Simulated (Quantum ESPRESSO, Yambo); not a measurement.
# Quasiparticle gap of HfS2 (1T monolayer) in Yambo, part 2 of 2

How does a plane-wave GW calculation on HfS2 (1T monolayer) run from the first input to the gap?

Quantum ESPRESSO 7.5 and Yambo 5.3.0; PBE and many-body steps on it, plane waves. Known limits of the many-body steps: not at the basis limit; no spin-orbit coupling.

So far. Step 3 (Bands along the symmetry lines): The gap is 1.333 eV, −0.019 eV from the run before at this level. Step 4 (Empty states on the mesh, 6×6×1 mesh, 369 bands): On this mesh the gap is 1.333 eV.

## (5) Conversion and set-up

This step: Yambo 5.3.0; conversion and set-up on PBE, plane waves, norm-conserving pseudopotentials.

The states are converted to the many-body program's format and the q mesh is built.

Run with:

```bash
$ (cd o/x.save; p2y > p2y.log; mv SAVE ../..); yambo > setup.log
```

Log:

```text
 Yambo, version 5.3.0

 [02] CORE Variables Setup
 =========================

  [02.01] Unit cells
  ==================

  Cell kind             :  HCP
  Atoms in the cell     :  Hf  S
  number of Hf atoms    :  1
  number of S  atoms    :  2

  List of atomic masses
  Mass of Hf    :  178.4900
  Mass of S     :  32.06000

  List of atomic coordinates    : [cc]
  Hf1       :   0.00000   0.00000  15.11781  order 1
  S1       : -0.29953E-10   3.9826       17.849      order 2
  S2       :   3.44908   1.99132  12.38683  order 3

  Alat factors          :   6.89815   5.97397  30.23562 [a.u.]
  Direct lattice volume :   1245.99    [a.u.]
  Direct lattice vectors:  A[ 1 ]  A[ 2 ]  A[ 3 ]
   A[ 1 ]:   1.0000     -0.63265E-10   0.0000      [iru]
    6.8982     -0.37795E-09   0.0000      [cc]
   A[ 2 ]: -0.500000  1.000000  0.000000  [iru]
  -3.449076  5.973974  0.000000  [cc]
   A[ 3 ]:  0.000000  0.000000  1.000000  [iru]
    0.00000   0.00000  30.23562  [cc]

  Recip. lattice volume :  0.199079 [a.u.]
  Recip. lattice vectors:  B[ 1 ]  B[ 2 ]  B[ 3 ]
   B[ 1 ]:  1.000000  0.500000  0.000000  [iku]
   0.910851  0.525880 -0.000000  [cc]
   B[ 2 ]:  0.63265E-10   1.0000       0.0000      [iku]
   0.57625E-10   1.0518      -0.0000      [cc]
   B[ 3 ]:  0.000000  0.000000  1.000000  [iku]
  -0.000000 -0.000000  0.207807  [cc]

  [02.02] Symmetries
  ==================

  Inversion symmetry    : yes
  Spatial inversion     : yes
  Inversion index       :   7
  K-space Time-reversal : no
  Magnetic symmetries   : no
  Group table correct   : yes
  Symmetries units      :  [cc]

   [S  1]:   1.0000      0.47238E-27   0.0000      0.47853E-16   1.0000       0.0000       0.0000       0.0000       1.0000
   [S  2]:   1.0000     -0.10958E-09   0.0000     -0.15816E-09  -1.0000       0.0000       0.0000       0.0000      -1.0000
   [S  3]: -0.500000  0.866025  0.000000 -0.866025 -0.500000  0.000000  0.000000  0.000000  1.000000
[...]
[S 11]:  0.500000  0.866025  0.000000  0.866025 -0.500000  0.000000  0.000000  0.000000  1.000000
   [S 12]:  0.500000 -0.866025  0.000000 -0.866025 -0.500000  0.000000  0.000000  0.000000  1.000000

  [02.03] Reciprocal space
  ========================

  nG shells         :  2915
  nG charge         :   59441
  nG WFs            :   9431
  nC WFs            :   7476
  G-vecs. in first 80 shells:  [ Number ]
     1    3    5    7    9   11   17   29   41
    53   55   67   69   81   93   95  107  113
   125  137  139  151  163  175  177  189  195
[...]
787   799   801   825   837   849   861   885
  ...
  Shell energy in first 80 shells:  [ mHa ]
[...]
4232.02      4271.92      4371.59      4411.49      4649.00      4768.54      4785.12      4825.02      4858.19
    4929.70      4977.89      4999.48      5064.26      5172.22      5253.58      5308.34      5321.64      5323.36
[...]
K/Q-points units:
  rlu = crystal or reduced units; cc = cartesian coordinates; iku = interal k-units

  K [1]          [rlu]:  0.000000  0.000000  0.000000
         WF components:   7443
  K [2]          [rlu]:  0.12296E-26  0.16667       0.0000
         WF components:   7435
  K [3]          [rlu]:  0.24591E-26  0.33333       0.0000
         WF components:   7430
  K [4]          [rlu]: -0.68119E-26 -0.50000       0.0000
         WF components:   7426
  K [5]          [rlu]:  0.166667  0.166667  0.000000
         WF components:   7430
  K [6]          [rlu]:  0.166667  0.333333  0.000000
         WF components:   7454
  K [7]          [rlu]:  0.333333  0.333333  0.000000
         WF components:   7476

  [02.05] Energies & Occupations
  ==============================

  [X] === General ===
  [X] Electronic Temperature                        :  0.000000  0.000000 [eV K]
  [X] Bosonic    Temperature                        :  0.000000  0.000000 [eV K]
  [X] Finite Temperature mode                       : no
  [X] El. density                                   :  0.12998E+24 [cm-3]
  [X] Fermi Level                                   : -1.496327 [eV]

  [X] === Gaps and Widths ===
  [X] Conduction Band Min                           :  1.332934 [eV]
  [X] Valence Band Max                              :  0.000000 [eV]
  [X] Filled Bands                                  :  12
  [X] Empty Bands                                   :    13   369
  [X] Direct Gap                                    :  2.101190 [eV]
  [X] Direct Gap localized at k                     :  1
  [X] Indirect Gap                                  :  1.332934 [eV]
  [X] Indirect Gap between kpts                     :   1   4
  [X] Last valence band width                       :  1.727532 [eV]
  [X] 1st conduction band width                     :  1.477326 [eV]

  E @ K [1]:  [eV]
  -61.99876 -30.62630 -30.52301 -30.52301 -12.75723 -11.37356  -3.97816  -2.58542
[...]
occ @ K [1]
[...]
E @ K [2]:  [eV]
[...]
occ @ K [2]
[...]
E @ K [3]:  [eV]
[...]
occ @ K [3]
[...]
E @ K [4]:  [eV]
[...]
occ @ K [4]
[...]
E @ K [5]:  [eV]
[...]
occ @ K [5]
[...]
E @ K [6]:  [eV]
[...]
occ @ K [6]
[...]
E @ K [7]:  [eV]
[...]
occ @ K [7]
[...]
2.000000  2.000000  2.000000  2.000000  0.000000  0.000000  0.000000  0.000000
   0.000000  0.000000  0.000000  0.000000  0.000000  0.000000  0.000000  0.000000

 [03] Transferred momenta grid and indexing
 ==========================================

 IBZ Q-points                                      :   7
 BZ  Q-points                                      :   36

 K/Q-points units:
 rlu = crystal or reduced units; cc = cartesian coordinates; iku = interal k-units

 Q [1]          [rlu]:  0.000000  0.000000  0.000000
 Q [2]          [rlu]:  0.92093E-17  0.16667       0.0000
 Q [3]          [rlu]:  0.18419E-16  0.33333       0.0000
 Q [4]          [rlu]: -0.27628E-16 -0.50000       0.0000
 Q [5]          [rlu]:  0.166667  0.166667  0.000000
 Q [6]          [rlu]:  0.166667  0.333333  0.000000
 Q [7]          [rlu]:  0.333333  0.333333  0.000000

  [03.01] X indexes
  =================

   [03.01.01] Sigma indexes
   ========================

 [06] Game Over & Game summary
```

## (6) Screening and self-energy, 6×6×1 mesh, 369 bands, screening to 176.9 eV

Now the one-shot GW correction: screening in the RPA, then the self-energy of the levels asked for.

This step: G0W0 on PBE, plane waves, norm-conserving pseudopotentials.

The input, gw3.in:

```
HF_and_locXC
gw0
dyson
ppa
em1d
rim_cut
rim_w
RandQpts= 3000000
RandGvec= 100 RL
CUTGeo= "slab z"
RandGvecW= 9 RL
EXXRLvcs= 50 Ry
VXCRLvcs= 200 Ry
Chimod= "HARTREE"
% BndsRnXp
 1 | 369 |
%
NGsBlkXp= 13 Ry
% LongDrXp
 1 | 1 | 0 |
%
% GbndRnge
 1 | 369 |
%
DysSolver= "n"
ExtendOut
PPAPntXp= 27.21138 eV
% QPkrange
 1 | 1 | 11 | 14 |
 4 | 4 | 11 | 14 |
%
```

Run with:

```bash
$ OMP_NUM_THREADS=1 mpirun -n 8 yambo -F gw3.in -J gw3 -C gw3 > gw3.log
```

Log:

```text
 Yambo, version 5.3.0

 [02] CORE Variables Setup
 =========================

  [... cell, symmetries and grids as in the set-up ...]

  [02.05] Energies & Occupations
  ==============================

  [X] === General ===
  [X] Electronic Temperature                        :  0.000000  0.000000 [eV K]
  [X] Bosonic    Temperature                        :  0.000000  0.000000 [eV K]
  [X] Finite Temperature mode                       : no
  [X] El. density                                   :  0.12998E+24 [cm-3]
  [X] Fermi Level                                   : -1.496327 [eV]

  [X] === Gaps and Widths ===
  [X] Conduction Band Min                           :  1.332934 [eV]
  [X] Valence Band Max                              :  0.000000 [eV]
  [X] Filled Bands                                  :  12
  [X] Empty Bands                                   :    13   369
  [X] Direct Gap                                    :  2.101190 [eV]
  [X] Direct Gap localized at k                     :  1
  [X] Indirect Gap                                  :  1.332934 [eV]
  [X] Indirect Gap between kpts                     :   1   4
  [X] Last valence band width                       :  1.727532 [eV]
  [X] 1st conduction band width                     :  1.477326 [eV]

 [03] Transferred momenta grid and indexing
 ==========================================

 IBZ Q-points                                      :   7
 BZ  Q-points                                      :   36

 K/Q-points units:
 rlu = crystal or reduced units; cc = cartesian coordinates; iku = interal k-units

 Q [1]          [rlu]:  0.000000  0.000000  0.000000
 Q [2]          [rlu]:  0.92093E-17  0.16667       0.0000
 Q [3]          [rlu]:  0.18419E-16  0.33333       0.0000
 Q [4]          [rlu]: -0.27628E-16 -0.50000       0.0000
 Q [5]          [rlu]:  0.166667  0.166667  0.000000
 Q [6]          [rlu]:  0.166667  0.333333  0.000000
 Q [7]          [rlu]:  0.333333  0.333333  0.000000

 [04] Coloumb potential Random Integration (RIM)
 ===============================================

 Performing RIM of v_slab

  [04.01] RIM initialization
  ==========================

  * Diagonal components only detected *

  8 x (sBL volume)        :  0.044240 [a.u.]
  sBZ random points       :  3000000
  Points outside the sBZ  :  24000829
  RL volume               :  0.199079 [a.u.]
  Integrated volume       :  0.199072 [a.u.]

  [04.02] RIM integrals
  =====================

  Gamma point sphere radius             :  0.041160 [a.u.]
  Points outside the sphere             :  2398884
  [Int_sBZ(q=0) 1/q^2]*(Vol_sBZ)^(-1/3) =:  7.559467
                                 should be <:  7.795600

  Summary of Coulomb integrals for non-metallic bands |Q|[au] RIM/Bare

  Q [1] 0.100000E-4 0.969710 * Q [2] 0.175293 1.032737
  Q [5] 0.303617 1.033899 * Q [3] 0.350587 1.028995
  Q [6] 0.463782 1.019143 * Q [4] 0.525880 1.015250
  Q [7] 0.607234 1.011641
  Non-periodic chartesian directions : none
  Optical renormalization            :  30.23562 [au]
  Polarizability dimension           : length

 [05] Coloumb potential CutOffslab
 =================================

 Cut directionsZ
 Slab Cutoff:Z
 Symmetry test passed : yes

 [06] Dipoles
 ============

  [06.01] Setup: observables and procedures
  =========================================

  [WARNING] [x,Vnl] slows the Dipoles computation. To neglect it rename the ns.kb_pp file

 [07] Dynamic Dielectric Matrix (PPA)
 ====================================

 [SLK-Inversion]  Pools        :  2
 [SLK-Inversion]  BLACS grid   :  2  2

 [WR./gw3//ndb.pp]---------------------------------------------------------------
  Brillouin Zone Q/K grids (IBZ/BZ)                :    7   36    7   36
  RL vectors                                       :   9439 [WF]
  Coulomb cutoff potential                         : slab z
  Electronic Temperature                           :  0.000000 [K]
  Bosonic    Temperature                           :  0.000000 [K]
  PPA    diel. fun.  energies                      : Perdew, Burke & Ernzerhof(X)+Perdew, Burke & Ernzerhof(C)
  wavefunctions                                    : Perdew, Burke & Ernzerhof(X)+Perdew, Burke & Ernzerhof(C)
  Global Gauge                                     : length
  X matrix size                                    :   971
  X band range                                     :     1   369
  X e/h energy range                               : -1.000000 -1.000000 [eV]
  X Time ordering                                  : R
  X Hxc Kernel                                     : HARTREE
  X Drude frequency                                :  0.000000  0.000000
  X poles                                          :  100.0000 [o/o]
  RL vectors in the sum                            :   9439
  [r,Vnl] included                                 : yes
  Field direction                                  :  0.707107E-5  0.707107E-5   0.00000
  BZ energy Double Grid                            : no
  BZ energy DbGd points                            : 0
  BZ Q point size factor                           : -1.000000
  X Optical Averaged directions                    : none

 [08] Local Exchange-Correlation + Non-Local Fock
 ================================================

 [VXC] Plane waves :   59441
 [EXS] Plane waves :   7467

 QP @ state[ 1 ] K range:  1  1
 QP @ state[ 1 ] b range:  11  14
 QP @ state[ 2 ] K range:   4   4
 QP @ state[ 2 ] b range:  11  14

 [xc] Functional : Perdew, Burke & Ernzerhof(X)+Perdew, Burke & Ernzerhof(C)
 [xc] LIBXC used to calculate xc functional
  PP Number of Atomic Species                      :  2
  NLCC RL compoments                               :   59441
  PP Number of Atomic Species                      :  2
  NLCC RL compoments                               :   59441

 [xc] E_xc :  -10.51400 [Ha]
      E_xc :  -21.02800 [Ry]

  Local XC kind (lXC) : Perdew, Burke & Ernzerhof(X)+Perdew, Burke & Ernzerhof(C)
  Non-Local XC kind (nlXC) : Hartree-Fock

  Corrections @ K [1] :  [eV]
 <11|nlXC|11> = -16.01744  0.19564E-17 <11|lXC|11> = -13.59103  0.70806E-16
 <12|nlXC|12> = -16.01744  0.34821E-17 <12|lXC|12> = -13.59103 -0.94408E-16
 <13|nlXC|13> = -7.920624 -0.24395E-17 <13|lXC|13> = -13.30903  0.68717E-33
 <14|nlXC|14> = -7.920612 -0.17915E-17 <14|lXC|14> = -13.30903  0.75527E-15

  Corrections @ K [4] :  [eV]
 <11|nlXC|11> = -15.81068 -0.17136E-16 <11|lXC|11> = -12.60745  0.94408E-16
 <12|nlXC|12> = -16.18620 -0.43198E-17 <12|lXC|12> = -13.17997  0.47204E-16
 <13|nlXC|13> = -7.897412  0.19633E-18 <13|lXC|13> = -12.36546  0.14161E-15
 <14|nlXC|14> = -7.929120  0.52976E-19 <14|lXC|14> = -14.59204  0.23602E-16

 [09] Dyson equation: Newton solver
 ==================================

  [09.01] RIM-W interpolation
  ===========================

  [WARNING] RIM-W works only for 2D semiconductors with slab cutoff
  Found compatible q grid: 2D
  q_min[ 1 ]:  0.16667      0.54922E-11   0.0000     [rlu]
   0.166667  0.083333  0.000000 [iku]
  q_min[ 2 ]:  0.93501E-11  0.16667       0.0000     [rlu]
   0.19894E-10  0.16667       0.0000     [iku]
  G-vectors :   9
  G-vectors loaded:   63
  Number of interpolated frequencies:  2

  Evaluating coefficients q = 0
  Evaluating coefficients q = 0

  [09.02] RIM-W integrals
  =======================

  8 x (sBL volume)        :  0.044240 [a.u.]
  sBZ random points       :  3000000
  Points outside the sBZ  :  24000829
  RL volume               :  0.199079 [a.u.]
  Integrated volume       :  0.199072 [a.u.]

  [09.03] RIM integrals
  =====================

  Comparison between head Wc = W - v averages: < Wc > [au] RIM-W/RIM

   < -Wc [Q = 1] > 0.316776E-1 0.367970E-4 * < -Wc [Q = 2] > 0.004669 0.004483
   < -Wc [Q = 3] > 0.841394E-3 0.824600E-3 * < -Wc [Q = 4] > 0.289104E-3 0.286134E-3
   < -Wc [Q = 5] > 0.001224 0.001194 * < -Wc [Q = 6] > 0.405753E-3 0.401055E-3
   < -Wc [Q = 7] > 0.196207E-3 0.194855E-3

  Comparison between head Wc = W - v averages: < Wc > [au] RIM-W/RIM

   < -Wc [G = 1,G`=0] > 0.316776E-1 0.367970E-4 * < -Wc [G = 2,G`=0] >-0.002129 0.000000
   < -Wc [G = 3,G`=0] >-0.002128 0.000000 * < -Wc [G = 4,G`=0] > 0.506445E-4  0.00000
   < -Wc [G = 5,G`=0] > 0.506249E-4  0.00000 * < -Wc [G = 6,G`=0] > 0.114779E-3  0.00000
   < -Wc [G = 7,G`=0] > 0.114814E-3  0.00000 * < -Wc [G = 8,G`=0] >-0.331472E-4  0.00000
   < -Wc [G = 9,G`=0] >-0.331533E-4  0.00000

 [10] G0W0 (W PPA)
 =================

 [  GW  ] Bands range     :     1   369
 [GW/PPA] G damping       :  0.100000 [eV]

 QP @ state[ 1 ] K range:  1  1
 QP @ state[ 1 ] b range:  11  14
 QP @ state[ 2 ] K range:   4   4
 QP @ state[ 2 ] b range:  11  14

  Sc/G bands                                       :     1   369
  Sc/G damping                                     :  0.100000 ev
  Sc bands terminator                              : no
  Sx RL components                                 :   7467

  QP @ state[ 1 ] K range                          :  1  1
  QP @ state[ 1 ] b range                          :  11  14
  QP @ state[ 2 ] K range                          :   4   4
  QP @ state[ 2 ] b range                          :  11  14
  GF energies kind                                 : Perdew, Burke & Ernzerhof(X)+Perdew, Burke & Ernzerhof(C)
  GF WF`s kind                                     : Perdew, Burke & Ernzerhof(X)+Perdew, Burke & Ernzerhof(C)
  Xs energies kind                                 : Perdew, Burke & Ernzerhof(X)+Perdew, Burke & Ernzerhof(C)
  Xs WF`s kind                                     : Perdew, Burke & Ernzerhof(X)+Perdew, Burke & Ernzerhof(C)

 [14] Game Over & Game summary
```

Numbers from this step:

| Property | Result |
| --- | --- |
| G0W0 gap on the points computed | 2.976 eV |
| starting gap on the mesh | 1.333 eV |
| k of the valence top | 0, 0, 0 |
| k of the conduction bottom | 0, -0.5, 0 |
| least direct G0W0 gap on the computed points | 3.943 eV |
| Z at the valence top | 0.7545 |
| Z at the conduction bottom | 0.7699 |

The gap on the mesh goes from 1.33 eV to 2.98 eV, a correction of +1.64 eV.

Limits: finite bands, cutoff and mesh; no spin-orbit coupling. v1 is the top filled band, c1 the lowest empty one. The levels before and after the correction (eV, zero at the valence-band top of each column):

```csv
,conduction bottom,valence top
Kohn-Sham,1.33,0.00
G0W0,2.98,0.00
```

```csv
,level,energy (eV)
Kohn-Sham,Γ v2-v1,0.000
Kohn-Sham,Γ c1-c2,2.101
Kohn-Sham,(0 -0.5 0) v2,-1.238
Kohn-Sham,(0 -0.5 0) v1,-1.045
Kohn-Sham,(0 -0.5 0) c1,1.333
Kohn-Sham,(0 -0.5 0) c2,4.116
G0W0,Γ v2-v1,0.000
G0W0,Γ c1-c2,3.943
G0W0,(0 -0.5 0) v2,-1.364
G0W0,(0 -0.5 0) v1,-1.128
G0W0,(0 -0.5 0) c1,2.976
G0W0,(0 -0.5 0) c2,6.152
```

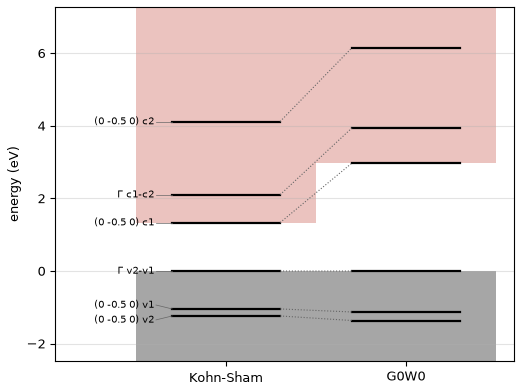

Levels before and after the correction. Shaded: valence and conduction bands.

## (7) Where the time went

Times are wall times on the hardware named with each run, good to a factor of about two.

```csv
step,time,memory (GiB)
ground state,6.1 s,0.75
bands along the symmetry lines,4 s,0.69
empty states on the mesh,49 s,1.5
```

## (8) Results

```yaml
pbe_gap: 1.33 eV, indirect
g0w0_gap_on_the_mesh: 2.98 eV
gw_settings: 6×6×1 mesh, 369 bands, screening to 176.9 eV, Godby-Needs plasmon pole
known_limits: not at the basis limit; no spin-orbit coupling
```

In words: G0W0 moves the gap on the mesh from 1.33 eV to 2.98 eV (+1.64 eV), with Z of 0.75 and 0.77 at the edges. Only 2 of the mesh's irreducible points were corrected, so a valley elsewhere could overtake. The dearest step here is «screening and self-energy». Bands and cutoff are finite, so the gap is not at the basis limit. The miss can reach some tenths of an eV and take either sign; the mesh is an error of its own. In the G0W0 run levels were corrected at 2 k points alone, so a gap called «on the mesh» is the least over those, and an edge elsewhere would be missed. The many-body steps are scalar-relativistic: spin-orbit coupling is not in them.

[Paths, hosts, dates, memory and timing lines, banners, echoed tables and standing remarks are left out of the program output.]

[Logs are printed without paths, hosts, clocks, repeated set-up lines and the standing remarks that a program may print on its own settings, such as how far it seeks lower states.]

[Runs of the session that timed out or met a known fault of the program may be left out.]

[Hosts, paths, dates, database ids (printed as entryN), source tags and the programs' standing remarks are cut or masked in the printed files.]
